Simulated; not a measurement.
A series of calculations on CH₉AlSi

**1. Relaxation**

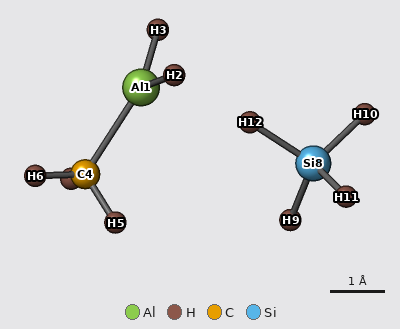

CH$_{9}$AlSi, before the relaxation. The picture is a ball-and-stick view, seen face on.

The run was meant to prepare an end point of a later path (reaction) calculation, from a guessed geometry; whether the relaxed structure still is that end point isn't judged here.

All numbers below come from RKS PBE0-D4/6-31G* in the program.

The input:
```yaml
crystal:
  periodic: [false, false, false]
  atoms:
    - { symbol: Al, position_ang: [-0.064508, 0.397156, -0.031648] }
    - { symbol: H, position_ang: [-0.058048, 0.470449, 1.533654] }
    - { symbol: H, position_ang: [1.34318, 0.399403, -0.788714] }
    - { symbol: C, position_ang: [-1.75381, 0.207284, -1.014881] }
    - { symbol: H, position_ang: [-2.335279, -0.642105, -0.632527] }
    - { symbol: H, position_ang: [-2.391849, 1.093146, -0.903073] }
    - { symbol: H, position_ang: [-1.595312, 0.045147, -2.086599] }
    - { symbol: Si, position_ang: [0.197518, -2.862353, 1.254695] }
    - { symbol: H, position_ang: [-0.559892, -3.396085, 0.090575] }
    - { symbol: H, position_ang: [1.612441, -3.309161, 1.18226] }
    - { symbol: H, position_ang: [-0.431598, -3.316935, 2.521913] }
    - { symbol: H, position_ang: [0.143355, -1.379646, 1.250544] }
basis:
  gaussian: { orbitals: "6-31G*" }
hamiltonian:
  xc: pbe0
  dispersion: d4
relax:
  f_tol: 0.03
  max_steps: 50
output:
  orbitals: {}
```

Launched with:
```bash
dft run input.yaml --threads 1 --pin off --max-ram 2048MiB --backend cpu --events-out ev --progress --plain --runs-dir out
```

### Predict the outcome.

The energy falls by 27.2 kJ/mol in 20 accepted moves (23 points after the start). The largest force component goes from 0.67 to 0.0083 eV/Å. The line search rejected the trial steps at points 4, 15, 22 of the run, counted from 0. The forces were under the threshold at step 16 (counted from 0), but the run went on from there. H7 moves most after the best rigid fit: 1.05 Å. By element the largest moves are H 1.05 Å, Al 0.27 Å, Si 0.24 Å, C 0.19 Å. Some distances before and after: Al1–Si8 3.514 → 3.118 Å, Al1–H12 2.201 → 2.037 Å, Al1–H2 1.567 → 1.599 Å, Si8–H12 1.484 → 1.512 Å. Among the angles between lasting bonds that change: H9–Si8–H10 109.8° → 112.8°, H11–Si8–H12 107.0° → 104.1°. Among other motions, groups turn about Al1–C4 by about 20°.

Final geometry:

```xyz
12

Al   -0.0831    0.1887    0.1353
H     0.1261    1.0946    1.4363
H     1.2212   -0.4721   -0.5274
C    -1.7924    0.1596   -0.8343
H    -2.6549    0.2109   -0.1594
H    -1.8649    1.0268   -1.5052
H    -1.9019   -0.7336   -1.4607
Si    0.2417   -2.7778    1.0371
H     0.0235   -3.1473   -0.3805
H     1.6766   -2.6773    1.3885
H    -0.4662   -3.7219    1.9417
H    -0.4194   -1.4444    1.3048
```

After the run, drawn alike:

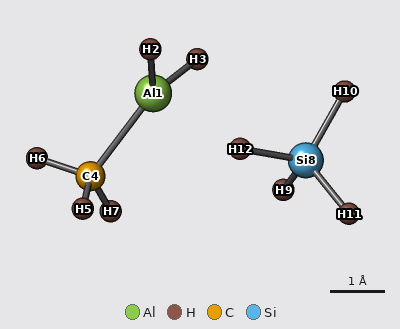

**2. Relaxation**

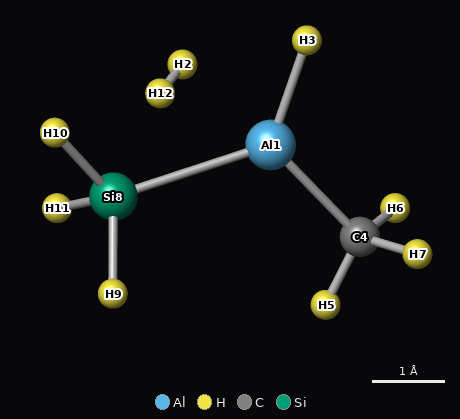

Starting structure of CH₉AlSi. Style: ball-and-stick. Shown at a tilt.

The run was meant to prepare an end point of a later path (reaction) calculation, from a guessed geometry; whether the relaxed structure still is that end point isn't judged here.

Theory: RKS PBE0-D4/6-31G*.

Input file:
```yaml
crystal:
  periodic: [false, false, false]
  atoms:
    - { symbol: Al, position_ang: [0.026056, -0.570263, -0.346155] }
    - { symbol: H, position_ang: [-0.013695, 0.265194, 2.284077] }
    - { symbol: H, position_ang: [1.306499, 0.357343, -0.574188] }
    - { symbol: C, position_ang: [-1.732115, 0.001413, -1.006532] }
    - { symbol: H, position_ang: [-2.536788, -0.698472, -0.747449] }
    - { symbol: H, position_ang: [-2.015891, 0.995734, -0.635747] }
    - { symbol: H, position_ang: [-1.710054, 0.07385, -2.104829] }
    - { symbol: Si, position_ang: [0.192927, -2.686007, 0.669955] }
    - { symbol: H, position_ang: [-0.539036, -3.728017, -0.118362] }
    - { symbol: H, position_ang: [1.579571, -3.205807, 0.882279] }
    - { symbol: H, position_ang: [-0.459759, -2.690095, 2.01891] }
    - { symbol: H, position_ang: [0.008486, -0.408573, 2.05424] }
basis:
  gaussian: { orbitals: "6-31G*" }
hamiltonian:
  xc: pbe0
  dispersion: d4
relax:
  f_tol: 0.03
  max_steps: 50
output:
  orbitals: {}
```

Run as
```bash
dft run input.yaml --threads 1 --pin off --max-ram 2048MiB --backend cpu --events-out ev --progress --plain --runs-dir out
```

> Where does the relaxation end?

Over 19 accepted moves (22 points after the start) the energy falls by 4.01 kcal/mol. Largest force component: 1.5 eV/Å at the start, 0.0081 eV/Å at the end. The line search rejected the trial steps at points 4, 7, 17 of the run, counted from 0. The forces were under the threshold at step 16 (counted from 0), but the run went on from there. The largest moves after the best rigid fit, 0.62 Å, are those of H2 and H5. Largest moves by element: H 0.62 Å, Si 0.23 Å, C 0.18 Å, Al 0.13 Å. Some distances before and after: Al1–H2 2.760 → 2.326 Å, Al1–Si8 2.353 → 2.461 Å, Al1–H12 2.406 → 2.325 Å, H2–H12 0.712 → 0.752 Å. Bond angles that change, for instance: H3–Al1–Si8 121.8° → 119.2°, C4–Al1–Si8 118.1° → 120.2°, Al1–Si8–H10 116.1° → 114.0°. Among other motions, groups turn about Al1–C4 by about 30°. Cost: 81 s on 1 thread of Arm Neoverse V1, with other jobs on the host, peak memory 0.15 GiB.

Step by step:

```tsv
step	E − E(0), kcal/mol	largest force component, eV/Å	note
0	0.00	1.5000	
1	-2.89	0.3264	
2	-3.23	0.5225	
3	-3.56	0.1129	
4	-3.44	0.4273	rejected
5	-3.69	0.2333	
6	-3.82	0.0636	
7	-3.81	0.0793	rejected
8	-3.88	0.0368	
9	-3.89	0.0808	
10	-3.90	0.0910	
11	-3.91	0.0760	
12	-3.94	0.0379	
13	-3.95	0.0465	
14	-3.95	0.0661	
15	-3.96	0.0349	
16	-3.97	0.0159	
17	-3.97	0.0574	rejected
18	-3.98	0.0237	
19	-3.98	0.0614	
20	-3.99	0.0558	
21	-4.00	0.0254	
22	-4.01	0.0081
```

The structure at the end:

```xyz
12

Al    0.0127   -0.5975   -0.2194
H     0.0227    0.6066    1.7711
H     1.3269    0.2946   -0.4077
C    -1.7288    0.0658   -0.8425
H    -2.5679   -0.3292   -0.2585
H    -1.7870    1.1602   -0.8280
H    -1.8963   -0.2478   -1.8820
Si    0.2334   -2.9014    0.6168
H    -0.1439   -3.8995   -0.4335
H     1.6139   -3.2546    1.0697
H    -0.6761   -3.1647    1.7780
H    -0.3032   -0.0262    2.0122
```

The end point in the same view:

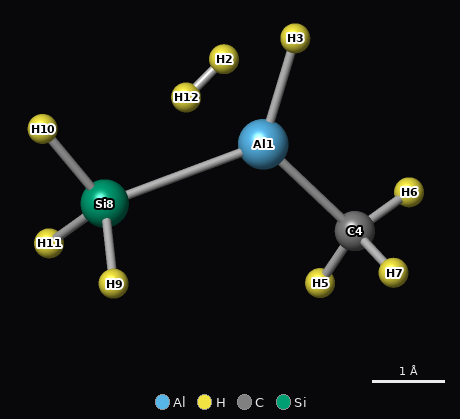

Limits of the set-up: the start holds two separate molecules, 2.3 Å apart at their closest, whose relative position is a soft coordinate.

**3. Path**

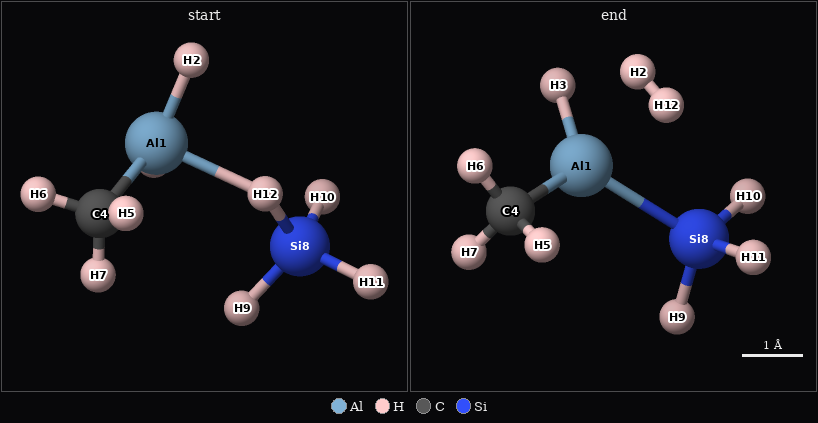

The two relaxed end points of a path for CH$_{9}$AlSi. The picture is a ball-and-stick view, seen at a tilt.

The calculation used RKS PBE0-D4/6-31G* in the program.

Settings: 7 movable images; climbing image; force threshold 0.05 eV/Å; iteration limit 60.

Start:
```xyz
12

Al   -0.1038    0.1956    0.1370
H     0.1135    1.0957    1.4406
H     1.1993   -0.4395   -0.5529
C    -1.8290    0.1455   -0.8031
H    -2.6804    0.1782   -0.1130
H    -1.9271    1.0160   -1.4665
H    -1.9350   -0.7450   -1.4340
Si    0.2842   -2.7714    1.0117
H     0.0474   -3.1347   -0.4045
H     1.7232   -2.6502    1.3390
H    -0.3926   -3.7331    1.9217
H    -0.3935   -1.4508    1.3003
```

End:
```xyz
12

Al   -0.0151   -0.5973   -0.2506
H    -0.0152    0.7008    1.6799
H     1.2552    0.3391   -0.5111
C    -1.7963   -0.0388   -0.8642
H    -2.6051   -0.4400   -0.2430
H    -1.9013    1.0517   -0.9001
H    -1.9718   -0.4089   -1.8836
Si    0.3223   -2.8469    0.6884
H    -0.0336   -3.9095   -0.3045
H     1.7259   -3.1194    1.1256
H    -0.5505   -3.0918    1.8813
H    -0.3084    0.0672    1.9581
```

Question: What barrier does the band find between them, and by what path?

Answer: The highest point, image 5, lies 1.15 eV above the start and 0.95 eV above the end; the end is at +0.19 eV relative to the start. Breaking: Al1–H2 (1.60 → 1.72 at the top → 2.33 Å), Si8–H12 (1.51 → 1.90 at the top → 3.24 Å). Forming: Al1–Si8 (3.12 → 2.63 at the top → 2.46 Å), H2–H12 (2.60 → 1.12 at the top → 0.75 Å). The band converged in 21 iterations. The largest component of the band force went from 6.7 to 0.035 eV/Å. The climbing image converged on the top of the path. Its vibrational analysis gives one imaginary mode (1178i cm⁻¹), as a transition state must have.

Energies of the converged images:

```json
{"image": "0", "path (Å)": "0.00", "E (eV)": "0.000"}
{"image": "1", "path (Å)": "0.52", "E (eV)": "0.003"}
{"image": "2", "path (Å)": "1.05", "E (eV)": "0.012"}
{"image": "3", "path (Å)": "1.57", "E (eV)": "0.072"}
{"image": "4", "path (Å)": "2.09", "E (eV)": "0.466"}
{"image": "5", "path (Å)": "2.61", "E (eV)": "1.148"}
{"image": "6", "path (Å)": "3.31", "E (eV)": "0.396"}
{"image": "7", "path (Å)": "4.01", "E (eV)": "0.197"}
{"image": "8", "path (Å)": "4.70", "E (eV)": "0.194"}
```

The geometry at the top of the path:

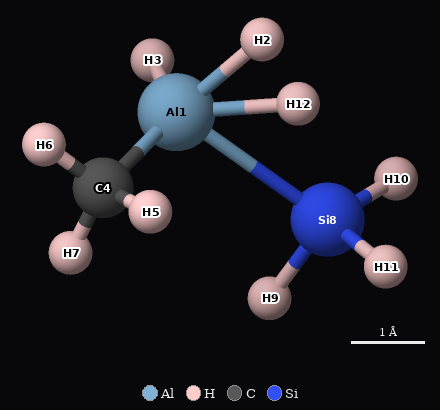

The run took 7.5 min on 1 thread of Arm Neoverse V1, on a shared host, peak memory 0.14 GiB.
